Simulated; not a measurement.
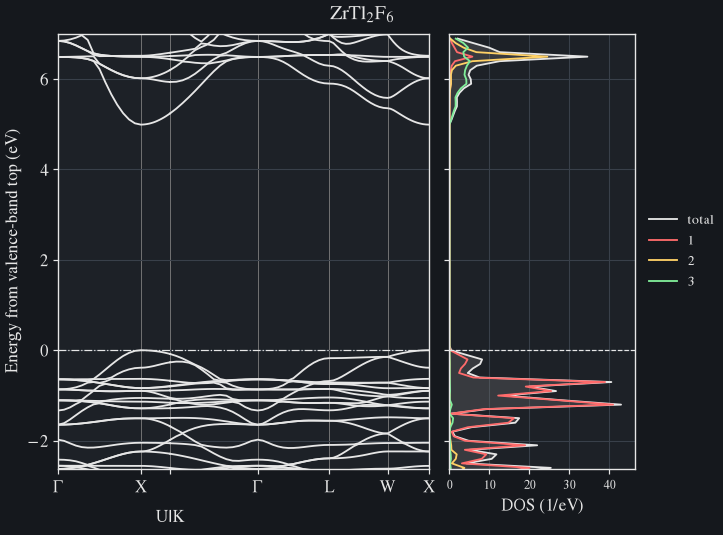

Band structure and density of states. Energies are counted from the top of the valence band. The partial curves are projected on Löwdin-orthogonalised atomic shells.

Calculation on ZrTl₂F₆, space group Fm-3m, 9 atoms in the cell.

Method: DFT PBE, scalar-relativistic, plane waves, PAW, no spin polarisation, 6×6×6 k mesh, 420 eV cutoff.

Assign each number in the legend. The candidates: F 2p, Tl 6p, Zr 4d.

Answer. 1 is F 2p; 2 is Zr 4d; 3 is Tl 6p.

Read off the fundamental gap and say whether it is direct.

Answer. The material is gapped. The gap along this path is 4.99 eV and direct: both edges lie at X.

The structure is an invented one, so it need not be a known or stable phase. The starting guess was a poor one. Spin-orbit coupling is left out, which matters for Tl.

Timing: the PBE single point behind this (9 atoms in its input) took 2.1 min on one thread of Intel Xeon Platinum 8259CL (Skylake/Cascade Lake), with a peak memory of 0.9 GiB. The host was shared with other jobs. The program was a development build.
